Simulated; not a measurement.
Run report: WH3ClF2, molecular dynamics (part 1 of 3)

The run: molecular dynamics of WH3ClF2. Method and program: RKS B3LYP-D4/def2-SVP.

It belongs to a series of runs on one base structure; here: dynamics from the highest image of the converged band. Figures and captions count atoms from 1; the log counts them from 0 in places.

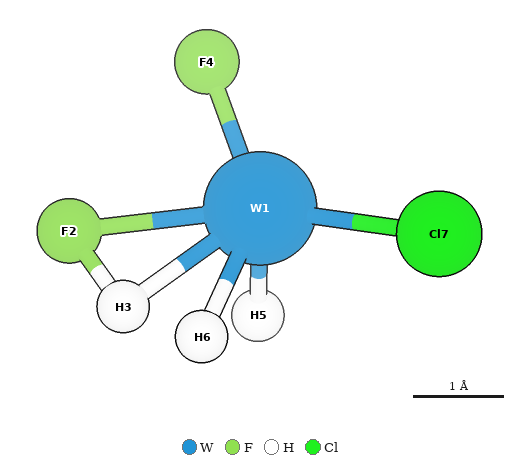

Fig. 1: The input geometry (ball-and-stick view, seen at a tilt; atoms are numbered from 1 in the order of the input). Sticks mark near contacts. Bond lengths as drawn: Cl–W 2.24 Å, F–H 1.18 Å, F–W 1.85 to 2.14 Å and H–W 1.68 to 1.96 Å.

### Input file
```yaml
crystal:
  periodic: [false, false, false]
  atoms:
    - { symbol: W, position_ang: [-0.019244, 0.395664, -0.359646] }
    - { symbol: F, position_ang: [0.734001, 0.196355, 1.638543] }
    - { symbol: H, position_ang: [0.799707, -0.779434, 0.982245] }
    - { symbol: F, position_ang: [0.041948, 2.152673, 0.220385] }
    - { symbol: H, position_ang: [-1.348249, -0.435551, 0.233163] }
    - { symbol: H, position_ang: [0.718028, -1.22095, 0.078518] }
    - { symbol: Cl, position_ang: [0.013408, -0.178756, -2.523707] }
basis:
  gaussian: { orbitals: def2-SVP }
hamiltonian:
  xc: b3lyp
  dispersion: d4
md:
  timestep: 0.5
  n_steps: 200
  ensemble: nve
  temperature: 300.0
  initial_velocities: maxwell_boltzmann
  seed: 6919
```

Run on 2 threads of Arm Neoverse V1, 24 GiB of memory available, shared host.

Launch command:
```bash
dft run input.yaml --threads 2 --pin off --max-ram 3072MiB --backend cpu --events-out ev --progress --plain --runs-dir out
```

### What the program printed
```
Engine: dft, aarch64-unknown-linux-gnu
Functional definition: B3LYP
  parameter a0 = 0.2
  parameter ax = 0.72
  parameter ac = 0.81
  exchange = (1 - a0 - ax)*slater_x + ax*b88_x + a0*exact_x
  correlation = (1 - ac)*vwn_rpa_c + ac*lyp_c
965 factors; integrals over basis functions are off by at most 3.7e-4 eV
mean field evaluation 1: about -19821.2621 eV, gradient 4.2e1 eV
mean field evaluation 2: about -19804.3211 eV, gradient 1.1e2 eV
mean field evaluation 4: about -19824.1612 eV, gradient 6.4e0 eV
mean field evaluation 8: about -19824.2925 eV, gradient 3.7e-1 eV
mean field evaluation 16: about -19824.2933 eV, gradient 2.2e-3 eV
mean field -19824.29331613 eV, -728.5293419793 hartree, gradient 6.5e-5 eV, S^2 0.000000; 0 other end points of the search recorded, 0 dependent functions left out
the calculation of the forces begins
reference -19824.29360093 eV, -728.5293524452 hartree; 26, 26 occupied and 67, 67 virtual orbitals, 965 factors
md step     0: t =     0.00 fs  T =   300.0 K  F+E_penalty+E_count = -19824.53417317 eV  E_kin = 0.193890 eV  conserved = -19824.34028317 eV  (35 SCF iters)
these checks for a lower state are left out or cut short: starts, cluster_reference, orbital_swaps, neighbouring_geometries, increment
965 factors; integrals over basis functions are off by at most 3.7e-4 eV
mean field -19824.29118411 eV, -728.5292636288 hartree, gradient 1.4e-5 eV, S^2 0.000000; 0 other end points of the search recorded, 0 dependent functions left out
the calculation of the forces begins
reference -19824.29146883 eV, -728.5292740922 hartree; 26, 26 occupied and 67, 67 virtual orbitals, 965 factors
md step     1: t =     0.50 fs  T =   296.5 K  F+E_penalty+E_count = -19824.53187300 eV  E_kin = 0.191603 eV  conserved = -19824.34026978 eV  (42 SCF iters, 9 dispersion substeps)
[... from here on the SCF iterations and repeated set-up lines of each step are left out, up to the last step ...]
md step     2: t =     1.00 fs  T =   286.3 K  F+E_penalty+E_count = -19824.52528502 eV  E_kin = 0.185061 eV  conserved = -19824.34022357 eV  (43 SCF iters, 9 dispersion substeps)
md step     3: t =     1.50 fs  T =   270.8 K  F+E_penalty+E_count = -19824.51515844 eV  E_kin = 0.175008 eV  conserved = -19824.34015053 eV  (43 SCF iters, 9 dispersion substeps)
md step     4: t =     2.00 fs  T =   251.6 K  F+E_penalty+E_count = -19824.50265837 eV  E_kin = 0.162596 eV  conserved = -19824.34006229 eV  (43 SCF iters, 9 dispersion substeps)
md step     5: t =     2.50 fs  T =   230.9 K  F+E_penalty+E_count = -19824.48920355 eV  E_kin = 0.149235 eV  conserved = -19824.33996876 eV  (43 SCF iters, 9 dispersion substeps)
md step     6: t =     3.00 fs  T =   211.1 K  F+E_penalty+E_count = -19824.47628636 eV  E_kin = 0.136403 eV  conserved = -19824.33988305 eV  (42 SCF iters, 9 dispersion substeps)
md step     7: t =     3.50 fs  T =   194.1 K  F+E_penalty+E_count = -19824.46527674 eV  E_kin = 0.125461 eV  conserved = -19824.33981544 eV  (42 SCF iters, 9 dispersion substeps)
md step     8: t =     4.00 fs  T =   181.8 K  F+E_penalty+E_count = -19824.45725283 eV  E_kin = 0.117478 eV  conserved = -19824.33977436 eV  (42 SCF iters, 9 dispersion substeps)
md step     9: t =     4.50 fs  T =   175.0 K  F+E_penalty+E_count = -19824.45287014 eV  E_kin = 0.113106 eV  conserved = -19824.33976443 eV  (41 SCF iters, 9 dispersion substeps)
md step    10: t =     5.00 fs  T =   174.1 K  F+E_penalty+E_count = -19824.45228873 eV  E_kin = 0.112503 eV  conserved = -19824.33978615 eV  (41 SCF iters, 9 dispersion substeps)
md step    11: t =     5.50 fs  T =   178.4 K  F+E_penalty+E_count = -19824.45516476 eV  E_kin = 0.115329 eV  conserved = -19824.33983610 eV  (41 SCF iters, 9 dispersion substeps)
md step    12: t =     6.00 fs  T =   186.9 K  F+E_penalty+E_count = -19824.46070507 eV  E_kin = 0.120798 eV  conserved = -19824.33990753 eV  (42 SCF iters, 9 dispersion substeps)
md step    13: t =     6.50 fs  T =   197.7 K  F+E_penalty+E_count = -19824.46777611 eV  E_kin = 0.127786 eV  conserved = -19824.33999056 eV  (41 SCF iters, 9 dispersion substeps)
md step    14: t =     7.00 fs  T =   208.9 K  F+E_penalty+E_count = -19824.47505552 eV  E_kin = 0.134981 eV  conserved = -19824.34007471 eV  (39 SCF iters, 9 dispersion substeps)
md step    15: t =     7.50 fs  T =   218.2 K  F+E_penalty+E_count = -19824.48120338 eV  E_kin = 0.141055 eV  conserved = -19824.34014872 eV  (39 SCF iters, 9 dispersion substeps)
md step    16: t =     8.00 fs  T =   224.1 K  F+E_penalty+E_count = -19824.48503817 eV  E_kin = 0.144835 eV  conserved = -19824.34020352 eV  (38 SCF iters, 9 dispersion substeps)
md step    17: t =     8.50 fs  T =   225.1 K  F+E_penalty+E_count = -19824.48568931 eV  E_kin = 0.145459 eV  conserved = -19824.34023039 eV  (36 SCF iters, 9 dispersion substeps)
md step    18: t =     9.00 fs  T =   220.5 K  F+E_penalty+E_count = -19824.48271894 eV  E_kin = 0.142492 eV  conserved = -19824.34022681 eV  (37 SCF iters, 9 dispersion substeps)
md step    19: t =     9.50 fs  T =   210.4 K  F+E_penalty+E_count = -19824.47617889 eV  E_kin = 0.135987 eV  conserved = -19824.34019198 eV  (38 SCF iters, 9 dispersion substeps)
md step    20: t =    10.00 fs  T =   195.7 K  F+E_penalty+E_count = -19824.46661136 eV  E_kin = 0.126480 eV  conserved = -19824.34013106 eV  (38 SCF iters, 9 dispersion substeps)
md step    21: t =    10.50 fs  T =   177.8 K  F+E_penalty+E_count = -19824.45497547 eV  E_kin = 0.114924 eV  conserved = -19824.34005192 eV  (37 SCF iters, 9 dispersion substeps)
md step    22: t =    11.00 fs  T =   158.7 K  F+E_penalty+E_count = -19824.44251962 eV  E_kin = 0.102554 eV  conserved = -19824.33996527 eV  (40 SCF iters, 9 dispersion substeps)
md step    23: t =    11.50 fs  T =   140.4 K  F+E_penalty+E_count = -19824.43061254 eV  E_kin = 0.090730 eV  conserved = -19824.33988270 eV  (41 SCF iters, 9 dispersion substeps)
md step    24: t =    12.00 fs  T =   124.9 K  F+E_penalty+E_count = -19824.42056060 eV  E_kin = 0.080746 eV  conserved = -19824.33981484 eV  (41 SCF iters, 9 dispersion substeps)
md step    25: t =    12.50 fs  T =   114.0 K  F+E_penalty+E_count = -19824.41343893 eV  E_kin = 0.073669 eV  conserved = -19824.33976997 eV  (42 SCF iters, 9 dispersion substeps)
md step    26: t =    13.00 fs  T =   108.6 K  F+E_penalty+E_count = -19824.40996054 eV  E_kin = 0.070208 eV  conserved = -19824.33975269 eV  (42 SCF iters, 9 dispersion substeps)
md step    27: t =    13.50 fs  T =   109.3 K  F+E_penalty+E_count = -19824.41040135 eV  E_kin = 0.070638 eV  conserved = -19824.33976383 eV  (41 SCF iters, 9 dispersion substeps)
md step    28: t =    14.00 fs  T =   115.7 K  F+E_penalty+E_count = -19824.41458648 eV  E_kin = 0.074786 eV  conserved = -19824.33980062 eV  (42 SCF iters, 9 dispersion substeps)
md step    29: t =    14.50 fs  T =   127.0 K  F+E_penalty+E_count = -19824.42193355 eV  E_kin = 0.082076 eV  conserved = -19824.33985754 eV  (42 SCF iters, 9 dispersion substeps)
md step    30: t =    15.00 fs  T =   141.7 K  F+E_penalty+E_count = -19824.43153988 eV  E_kin = 0.091612 eV  conserved = -19824.33992751 eV  (42 SCF iters, 9 dispersion substeps)
md step    31: t =    15.50 fs  T =   158.3 K  F+E_penalty+E_count = -19824.44229680 eV  E_kin = 0.102294 eV  conserved = -19824.34000275 eV  (42 SCF iters, 9 dispersion substeps)
md step    32: t =    16.00 fs  T =   174.7 K  F+E_penalty+E_count = -19824.45301527 eV  E_kin = 0.112940 eV  conserved = -19824.34007561 eV  (42 SCF iters, 9 dispersion substeps)
md step    33: t =    16.50 fs  T =   189.4 K  F+E_penalty+E_count = -19824.46254992 eV  E_kin = 0.122411 eV  conserved = -19824.34013876 eV  (42 SCF iters, 9 dispersion substeps)
md step    34: t =    17.00 fs  T =   200.7 K  F+E_penalty+E_count = -19824.46991552 eV  E_kin = 0.129729 eV  conserved = -19824.34018692 eV  (42 SCF iters, 9 dispersion substeps)
md step    35: t =    17.50 fs  T =   207.6 K  F+E_penalty+E_count = -19824.47438424 eV  E_kin = 0.134170 eV  conserved = -19824.34021473 eV  (36 SCF iters, 9 dispersion substeps)
md step    36: t =    18.00 fs  T =   209.4 K  F+E_penalty+E_count = -19824.47556666 eV  E_kin = 0.135347 eV  conserved = -19824.34021916 eV  (42 SCF iters, 9 dispersion substeps)
md step    37: t =    18.50 fs  T =   206.2 K  F+E_penalty+E_count = -19824.47346224 eV  E_kin = 0.133264 eV  conserved = -19824.34019844 eV  (44 SCF iters, 9 dispersion substeps)
md step    38: t =    19.00 fs  T =   198.6 K  F+E_penalty+E_count = -19824.46847908 eV  E_kin = 0.128325 eV  conserved = -19824.34015381 eV  (43 SCF iters, 9 dispersion substeps)
md step    39: t =    19.50 fs  T =   187.7 K  F+E_penalty+E_count = -19824.46141293 eV  E_kin = 0.121324 eV  conserved = -19824.34008890 eV  (44 SCF iters, 9 dispersion substeps)
md step    40: t =    20.00 fs  T =   175.4 K  F+E_penalty+E_count = -19824.45338710 eV  E_kin = 0.113378 eV  conserved = -19824.34000943 eV  (42 SCF iters, 9 dispersion substeps)
md step    41: t =    20.50 fs  T =   163.7 K  F+E_penalty+E_count = -19824.44575291 eV  E_kin = 0.105829 eV  conserved = -19824.33992374 eV  (43 SCF iters, 9 dispersion substeps)
md step    42: t =    21.00 fs  T =   154.9 K  F+E_penalty+E_count = -19824.43994672 eV  E_kin = 0.100104 eV  conserved = -19824.33984316 eV  (42 SCF iters, 9 dispersion substeps)
md step    43: t =    21.50 fs  T =   150.9 K  F+E_penalty+E_count = -19824.43730100 eV  E_kin = 0.097519 eV  conserved = -19824.33978200 eV  (41 SCF iters, 9 dispersion substeps)
md step    44: t =    22.00 fs  T =   153.3 K  F+E_penalty+E_count = -19824.43881365 eV  E_kin = 0.099058 eV  conserved = -19824.33975571 eV  (41 SCF iters, 9 dispersion substeps)
md step    45: t =    22.50 fs  T =   162.7 K  F+E_penalty+E_count = -19824.44490585 eV  E_kin = 0.105129 eV  conserved = -19824.33977692 eV  (41 SCF iters, 9 dispersion substeps)
md step    46: t =    23.00 fs  T =   178.5 K  F+E_penalty+E_count = -19824.45523159 eV  E_kin = 0.115381 eV  conserved = -19824.33985040 eV  (42 SCF iters, 9 dispersion substeps)
md step    47: t =    23.50 fs  T =   199.1 K  F+E_penalty+E_count = -19824.46861911 eV  E_kin = 0.128651 eV  conserved = -19824.33996774 eV  (43 SCF iters, 9 dispersion substeps)
md step    48: t =    24.00 fs  T =   221.4 K  F+E_penalty+E_count = -19824.48321097 eV  E_kin = 0.143103 eV  conserved = -19824.34010759 eV  (42 SCF iters, 9 dispersion substeps)
md step    49: t =    24.50 fs  T =   242.2 K  F+E_penalty+E_count = -19824.49680096 eV  E_kin = 0.156560 eV  conserved = -19824.34024098 eV  (42 SCF iters, 9 dispersion substeps)
md step    50: t =    25.00 fs  T =   258.3 K  F+E_penalty+E_count = -19824.50728996 eV  E_kin = 0.166951 eV  conserved = -19824.34033884 eV  (41 SCF iters, 9 dispersion substeps)
md step    51: t =    25.50 fs  T =   267.3 K  F+E_penalty+E_count = -19824.51313720 eV  E_kin = 0.172757 eV  conserved = -19824.34038047 eV  (42 SCF iters, 9 dispersion substeps)
md step    52: t =    26.00 fs  T =   268.2 K  F+E_penalty+E_count = -19824.51368464 eV  E_kin = 0.173327 eV  conserved = -19824.34035776 eV  (42 SCF iters, 9 dispersion substeps)
md step    53: t =    26.50 fs  T =   261.5 K  F+E_penalty+E_count = -19824.50928516 eV  E_kin = 0.169009 eV  conserved = -19824.34027606 eV  (36 SCF iters, 9 dispersion substeps)
md step    54: t =    27.00 fs  T =   249.2 K  F+E_penalty+E_count = -19824.50122364 eV  E_kin = 0.161073 eV  conserved = -19824.34015108 eV  (42 SCF iters, 9 dispersion substeps)
md step    55: t =    27.50 fs  T =   234.4 K  F+E_penalty+E_count = -19824.49146977 eV  E_kin = 0.151464 eV  conserved = -19824.34000545 eV  (41 SCF iters, 9 dispersion substeps)
md step    56: t =    28.00 fs  T =   220.4 K  F+E_penalty+E_count = -19824.48232047 eV  E_kin = 0.142456 eV  conserved = -19824.33986460 eV  (42 SCF iters, 9 dispersion substeps)
md step    57: t =    28.50 fs  T =   210.8 K  F+E_penalty+E_count = -19824.47599335 eV  E_kin = 0.136239 eV  conserved = -19824.33975427 eV  (42 SCF iters, 9 dispersion substeps)
md step    58: t =    29.00 fs  T =   208.1 K  F+E_penalty+E_count = -19824.47421866 eV  E_kin = 0.134521 eV  conserved = -19824.33969811 eV  (41 SCF iters, 9 dispersion substeps)
md step    59: t =    29.50 fs  T =   213.8 K  F+E_penalty+E_count = -19824.47786756 eV  E_kin = 0.138151 eV  conserved = -19824.33971616 eV  (41 SCF iters, 9 dispersion substeps)
md step    60: t =    30.00 fs  T =   227.2 K  F+E_penalty+E_count = -19824.48664869 eV  E_kin = 0.146827 eV  conserved = -19824.33982206 eV  (42 SCF iters, 9 dispersion substeps)
md step    61: t =    30.50 fs  T =   245.9 K  F+E_penalty+E_count = -19824.49892314 eV  E_kin = 0.158906 eV  conserved = -19824.34001702 eV  (42 SCF iters, 9 dispersion substeps)
md step    62: t =    31.00 fs  T =   265.3 K  F+E_penalty+E_count = -19824.51173512 eV  E_kin = 0.171456 eV  conserved = -19824.34027875 eV  (42 SCF iters, 9 dispersion substeps)
md step    63: t =    31.50 fs  T =   279.6 K  F+E_penalty+E_count = -19824.52122528 eV  E_kin = 0.180679 eV  conserved = -19824.34054667 eV  (41 SCF iters, 9 dispersion substeps)
md step    64: t =    32.00 fs  T =   283.0 K  F+E_penalty+E_count = -19824.52362703 eV  E_kin = 0.182912 eV  conserved = -19824.34071531 eV  (41 SCF iters, 9 dispersion substeps)
md step    65: t =    32.50 fs  T =   272.7 K  F+E_penalty+E_count = -19824.51689084 eV  E_kin = 0.176229 eV  conserved = -19824.34066143 eV  (42 SCF iters, 9 dispersion substeps)
md step    66: t =    33.00 fs  T =   250.9 K  F+E_penalty+E_count = -19824.50245318 eV  E_kin = 0.162125 eV  conserved = -19824.34032859 eV  (44 SCF iters, 9 dispersion substeps)
md step    67: t =    33.50 fs  T =   226.0 K  F+E_penalty+E_count = -19824.48587541 eV  E_kin = 0.146042 eV  conserved = -19824.33983308 eV  (43 SCF iters, 9 dispersion substeps)
md step    68: t =    34.00 fs  T =   209.6 K  F+E_penalty+E_count = -19824.47490592 eV  E_kin = 0.135442 eV  conserved = -19824.33946404 eV  (41 SCF iters, 9 dispersion substeps)
md step    69: t =    34.50 fs  T =   209.9 K  F+E_penalty+E_count = -19824.47515043 eV  E_kin = 0.135665 eV  conserved = -19824.33948513 eV  (41 SCF iters, 9 dispersion substeps)
md step    70: t =    35.00 fs  T =   226.5 K  F+E_penalty+E_count = -19824.48627083 eV  E_kin = 0.146380 eV  conserved = -19824.33989085 eV  (41 SCF iters, 9 dispersion substeps)
md step    71: t =    35.50 fs  T =   250.2 K  F+E_penalty+E_count = -19824.50209635 eV  E_kin = 0.161690 eV  conserved = -19824.34040673 eV  (35 SCF iters, 9 dispersion substeps)
md step    72: t =    36.00 fs  T =   269.1 K  F+E_penalty+E_count = -19824.51463646 eV  E_kin = 0.173902 eV  conserved = -19824.34073433 eV  (40 SCF iters, 9 dispersion substeps)
md step    73: t =    36.50 fs  T =   275.1 K  F+E_penalty+E_count = -19824.51856681 eV  E_kin = 0.177812 eV  conserved = -19824.34075482 eV  (40 SCF iters, 9 dispersion substeps)
md step    74: t =    37.00 fs  T =   267.2 K  F+E_penalty+E_count = -19824.51319379 eV  E_kin = 0.172662 eV  conserved = -19824.34053172 eV  (40 SCF iters, 9 dispersion substeps)
md step    75: t =    37.50 fs  T =   249.9 K  F+E_penalty+E_count = -19824.50168272 eV  E_kin = 0.161482 eV  conserved = -19824.34020070 eV  (39 SCF iters, 9 dispersion substeps)
md step    76: t =    38.00 fs  T =   230.8 K  F+E_penalty+E_count = -19824.48904564 eV  E_kin = 0.149162 eV  conserved = -19824.33988356 eV  (39 SCF iters, 9 dispersion substeps)
md step    77: t =    38.50 fs  T =   217.5 K  F+E_penalty+E_count = -19824.48022044 eV  E_kin = 0.140562 eV  conserved = -19824.33965847 eV  (42 SCF iters, 9 dispersion substeps)
md step    78: t =    39.00 fs  T =   215.4 K  F+E_penalty+E_count = -19824.47876525 eV  E_kin = 0.139198 eV  conserved = -19824.33956724 eV  (42 SCF iters, 9 dispersion substeps)
md step    79: t =    39.50 fs  T =   226.7 K  F+E_penalty+E_count = -19824.48612763 eV  E_kin = 0.146498 eV  conserved = -19824.33962967 eV  (41 SCF iters, 9 dispersion substeps)
md step    80: t =    40.00 fs  T =   249.8 K  F+E_penalty+E_count = -19824.50130673 eV  E_kin = 0.161457 eV  conserved = -19824.33984963 eV  (43 SCF iters, 9 dispersion substeps)
md step    81: t =    40.50 fs  T =   279.5 K  F+E_penalty+E_count = -19824.52083842 eV  E_kin = 0.180634 eV  conserved = -19824.34020394 eV  (43 SCF iters, 9 dispersion substeps)
md step    82: t =    41.00 fs  T =   307.4 K  F+E_penalty+E_count = -19824.53926330 eV  E_kin = 0.198646 eV  conserved = -19824.34061777 eV  (42 SCF iters, 9 dispersion substeps)
md step    83: t =    41.50 fs  T =   324.1 K  F+E_penalty+E_count = -19824.55043123 eV  E_kin = 0.209491 eV  conserved = -19824.34094015 eV  (42 SCF iters, 9 dispersion substeps)
md step    84: t =    42.00 fs  T =   323.3 K  F+E_penalty+E_count = -19824.54992278 eV  E_kin = 0.208958 eV  conserved = -19824.34096436 eV  (42 SCF iters, 9 dispersion substeps)
md step    85: t =    42.50 fs  T =   305.7 K  F+E_penalty+E_count = -19824.53812058 eV  E_kin = 0.197567 eV  conserved = -19824.34055333 eV  (42 SCF iters, 9 dispersion substeps)
md step    86: t =    43.00 fs  T =   281.8 K  F+E_penalty+E_count = -19824.52196945 eV  E_kin = 0.182130 eV  conserved = -19824.33983924 eV  (39 SCF iters, 9 dispersion substeps)
md step    87: t =    43.50 fs  T =   268.2 K  F+E_penalty+E_count = -19824.51262864 eV  E_kin = 0.173353 eV  conserved = -19824.33927527 eV  (40 SCF iters, 9 dispersion substeps)
md step    88: t =    44.00 fs  T =   277.5 K  F+E_penalty+E_count = -19824.51864691 eV  E_kin = 0.179340 eV  conserved = -19824.33930728 eV  (39 SCF iters, 9 dispersion substeps)
md step    89: t =    44.50 fs  T =   308.8 K  F+E_penalty+E_count = -19824.53952622 eV  E_kin = 0.199602 eV  conserved = -19824.33992424 eV  (34 SCF iters, 9 dispersion substeps)
md step    90: t =    45.00 fs  T =   348.5 K  F+E_penalty+E_count = -19824.56590043 eV  E_kin = 0.225235 eV  conserved = -19824.34066561 eV  (41 SCF iters, 9 dispersion substeps)
md step    91: t =    45.50 fs  T =   379.3 K  F+E_penalty+E_count = -19824.58622828 eV  E_kin = 0.245153 eV  conserved = -19824.34107512 eV  (41 SCF iters, 9 dispersion substeps)
md step    92: t =    46.00 fs  T =   390.9 K  F+E_penalty+E_count = -19824.59368582 eV  E_kin = 0.252661 eV  conserved = -19824.34102489 eV  (41 SCF iters, 11 dispersion substeps)
md step    93: t =    46.50 fs  T =   383.4 K  F+E_penalty+E_count = -19824.58844153 eV  E_kin = 0.247782 eV  conserved = -19824.34065963 eV  (41 SCF iters, 11 dispersion substeps)
md step    94: t =    47.00 fs  T =   364.5 K  F+E_penalty+E_count = -19824.57574461 eV  E_kin = 0.235547 eV  conserved = -19824.34019748 eV  (41 SCF iters, 11 dispersion substeps)
md step    95: t =    47.50 fs  T =   344.8 K  F+E_penalty+E_count = -19824.56263475 eV  E_kin = 0.222829 eV  conserved = -19824.33980595 eV  (41 SCF iters, 11 dispersion substeps)
md step    96: t =    48.00 fs  T =   333.7 K  F+E_penalty+E_count = -19824.55523635 eV  E_kin = 0.215657 eV  conserved = -19824.33957941 eV  (42 SCF iters, 11 dispersion substeps)
md step    97: t =    48.50 fs  T =   336.7 K  F+E_penalty+E_count = -19824.55713874 eV  E_kin = 0.217579 eV  conserved = -19824.33955981 eV  (42 SCF iters, 11 dispersion substeps)
md step    98: t =    49.00 fs  T =   354.2 K  F+E_penalty+E_count = -19824.56865130 eV  E_kin = 0.228897 eV  conserved = -19824.33975395 eV  (42 SCF iters, 11 dispersion substeps)
md step    99: t =    49.50 fs  T =   381.5 K  F+E_penalty+E_count = -19824.58670091 eV  E_kin = 0.246570 eV  conserved = -19824.34013105 eV  (42 SCF iters, 11 dispersion substeps)
md step   100: t =    50.00 fs  T =   409.7 K  F+E_penalty+E_count = -19824.60541020 eV  E_kin = 0.264810 eV  conserved = -19824.34060069 eV  (41 SCF iters, 11 dispersion substeps)
```

The B3LYP-D4/def2-SVP dynamics run behind this (7 atoms in its input) took 9.2 min of wall time on 2 threads of Arm Neoverse V1. The machine was shared, and the program was a development build.
